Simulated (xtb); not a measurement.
# GFN1-xTB run of C5H8O2 (SMILES CC(=O)CC(C)=O)

What is the vertical ionisation energy of C5H8O2 at GFN1-xTB? 

The calculation is run with xtb 6.7.1 later snapshot.

12 further runs of the same task are left out: 12 set aside as unsound or not needed.

### 1 The structure to begin with

C5H8O2: 15 atoms, total charge 0, spin state singlet. SMILES: `CC(=O)CC(C)=O`. The shape is that of a GFN2-xTB optimisation. This is one conformer, not always the lowest.

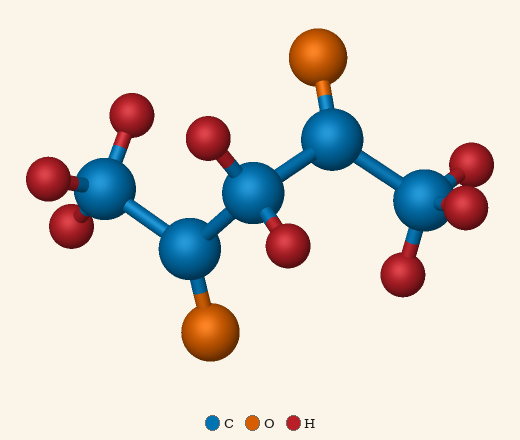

Viewed from a chosen angle; carbon blue, oxygen orange, hydrogen red.

### 2 Energy and gradient at GFN1-xTB

start.xyz reads:

```xyz
15
C5H8O2
C     -0.092400    -2.136780     0.461470
C     -0.308850    -1.036160    -0.532090
O     -1.279020    -0.933850    -1.235960
C      0.796330     0.012750    -0.539870
C      0.362550     1.040360     0.497840
C     -0.511570     2.125470    -0.053340
O      0.668610     0.933110     1.656540
H      0.733190    -2.765100     0.132580
H     -0.987730    -2.744740     0.559460
H      0.176700    -1.702790     1.423070
H      0.859960     0.470920    -1.524900
H      1.744120    -0.431590    -0.242490
H     -1.293570     1.678470    -0.665150
H      0.081070     2.780910    -0.689380
H     -0.949400     2.709010     0.752200
```

Command:

```
$ xtb start.xyz --gfn1 -c 0 --grad | tee xtb.out
```

What it wrote:

```text
* xtb version 6.7.1
[...]
[WARNING] Please study the warnings concerning your input carefully
-1- prog_main_parseArguments: The use of '--gfn1' is discouraged, please use '--gfn 1' next time
########################################################################
[...]
          :  # basis functions                  44          :
[...]
          :  # electrons                        40          :
[...]
          :  Hamiltonian                  GFN1-xTB          :
[...]
          :  net charge                          0          :
          :  unpaired electrons                  0          :
[...]
   *** convergence criteria satisfied after 11 iterations ***
[...]
         ::                     SUMMARY                     ::
         :::::::::::::::::::::::::::::::::::::::::::::::::::::
         :: total energy             -24.278669184785 Eh    ::
         :: gradient norm              0.012417697362 Eh/a0 ::
         :: HOMO-LUMO gap              4.005573854232 eV    ::
         ::.................................................::
         :: SCC energy               -24.547200028329 Eh    ::
         :: -> electrostatic           0.096728600245 Eh    ::
         :: repulsion energy           0.274149122842 Eh    ::
         :: dispersion energy         -0.005618279298 Eh    ::
         :: halogen bond corr.         0.000000000000 Eh    ::
         :: add. restraining           0.000000000000 Eh    ::
         :: total charge              -0.000000000000 e     ::
         :::::::::::::::::::::::::::::::::::::::::::::::::::::
[...]
        20        2.0000           -0.4546155             -12.3707 (HOMO)
        21                         -0.3074134              -8.3651 (LUMO)
[...]
     #   Z sym  total        # sym  WBO       # sym  WBO       # sym  WBO
 ---------------------------------------------------------------------------
     1   6      3.993 --     2      1.007     9      0.980    10      0.963
                             8      0.960
     2   6      3.852 --     3      1.802     1      1.007     4      0.951
     3   8      2.024 --     2      1.802
     4   6      3.994 --    12      0.967    11      0.967     5      0.951
                             2      0.951
     5   6      3.852 --     7      1.802     6      1.007     4      0.951
     6   6      3.993 --     5      1.007    15      0.979    13      0.963
                            14      0.960
     7   8      2.024 --     5      1.802
     8   1      1.001 --     1      0.960
     9   1      1.001 --     1      0.980
    10   1      1.002 --     1      0.963
[...]
          | TOTAL ENERGY              -24.278669184785 Eh   |
          | GRADIENT NORM               0.012417697362 Eh/α |
          | HOMO-LUMO GAP               4.005573854232 eV   |
           -------------------------------------------------
[...]
```

Standard error:

```text
normal termination of xtb
```

It took 0.022 s on 1 thread of Arm Neoverse V2, shared host.

### 3 The doublet cation, same level

xtb.inp reads:

```
$chrg 1
$spin 1
$end
```

struc.xyz reads:

```xyz
15

C     -0.092400    -2.136780     0.461470
C     -0.308850    -1.036160    -0.532090
O     -1.279020    -0.933850    -1.235960
C      0.796330     0.012750    -0.539870
C      0.362550     1.040360     0.497840
C     -0.511570     2.125470    -0.053340
O      0.668610     0.933110     1.656540
H      0.733190    -2.765100     0.132580
H     -0.987730    -2.744740     0.559460
H      0.176700    -1.702790     1.423070
H      0.859960     0.470920    -1.524900
H      1.744120    -0.431590    -0.242490
H     -1.293570     1.678470    -0.665150
H      0.081070     2.780910    -0.689380
H     -0.949400     2.709010     0.752200
```

Command:

```
$ xtb --gfn 1 --input xtb.inp --grad -- struc.xyz > run.log
```

What it wrote:

```text
* xtb version 6.7.1
[...]
          :  # basis functions                  44          :
[...]
          :  # electrons                        39          :
[...]
          :  Hamiltonian                  GFN1-xTB          :
[...]
          :  net charge                          1          :
          :  unpaired electrons                  1          :
[...]
   *** convergence criteria satisfied after 12 iterations ***
[...]
         ::                     SUMMARY                     ::
         :::::::::::::::::::::::::::::::::::::::::::::::::::::
         :: total energy             -23.709953744172 Eh    ::
         :: gradient norm              0.077348495640 Eh/a0 ::
         :: HOMO-LUMO gap              3.956392721942 eV    ::
         ::.................................................::
         :: SCC energy               -23.978484587716 Eh    ::
         :: -> electrostatic           0.185618187257 Eh    ::
         :: repulsion energy           0.274149122842 Eh    ::
         :: dispersion energy         -0.005618279298 Eh    ::
         :: halogen bond corr.         0.000000000000 Eh    ::
         :: add. restraining           0.000000000000 Eh    ::
         :: total charge               1.000000000000 e     ::
         :::::::::::::::::::::::::::::::::::::::::::::::::::::
[...]
        20        1.0021           -0.6815280             -18.5453 (HOMO)
        21                         -0.5361333             -14.5889 (LUMO)
[...]
     #   Z sym  total        # sym  WBO       # sym  WBO       # sym  WBO
 ---------------------------------------------------------------------------
     1   6      3.944 --     9      0.949    10      0.947     2      0.938
                             8      0.937
     2   6      3.821 --     3      1.860     1      0.938     4      0.877
     3   8      2.251 --     2      1.860
     4   6      3.901 --    12      0.955    11      0.954     2      0.877
                             5      0.877
     5   6      3.821 --     7      1.860     6      0.939     4      0.877
     6   6      3.944 --    15      0.948    13      0.948     5      0.939
                            14      0.937
     7   8      2.251 --     5      1.860
     8   1      0.984 --     1      0.937
     9   1      0.981 --     1      0.949
    10   1      0.989 --     1      0.947
[...]
          | TOTAL ENERGY              -23.709953744172 Eh   |
          | GRADIENT NORM               0.077348495640 Eh/α |
          | HOMO-LUMO GAP               3.956392721942 eV   |
           -------------------------------------------------
[...]
```

Standard error:

```text
normal termination of xtb
```

Wall time 0.024 s (1 thread of Arm Neoverse V2, shared host).

### 4 Results

At GFN1-xTB:

| quantity | value |
| --- | --- |
| singlet C5H8O2: total energy | -24.27867 Eh |
| singlet C5H8O2: dipole moment | 2.29 D |
| singlet C5H8O2: HOMO energy | -12.37 eV |
| singlet C5H8O2: LUMO energy | -8.37 eV |
| singlet C5H8O2: HOMO–LUMO gap | 4.01 eV |
| singlet C5H8O2: dispersion energy | -14.75 kJ/mol |
| singlet C5H8O2: largest force on an atom | 0.342 eV/Å |
| doublet cation: total energy | -23.70995 Eh |
| doublet cation: HOMO energy (partly filled) | -18.55 eV |
| doublet cation: LUMO energy | -14.59 eV |
| doublet cation: dispersion energy | -14.75 kJ/mol |
| doublet cation: largest force on an atom | 2.100 eV/Å |
| vertical ionisation energy (to the doublet cation) | 15.476 eV |

What this shows: Removing an electron at fixed nuclei costs 15.48 eV (357 kcal/mol). The largest force (singlet C5H8O2) is 0.34 eV/Å: the shape isn't a stationary point for this species at this level. No empirical shift is applied, and without it xTB methods put this difference several eV too high. Mulliken charges (singlet C5H8O2) run from -0.48 on O7 to +0.42 on C2. Mulliken charges (doublet cation) run from -0.33 on O3 to +0.45 on C5.
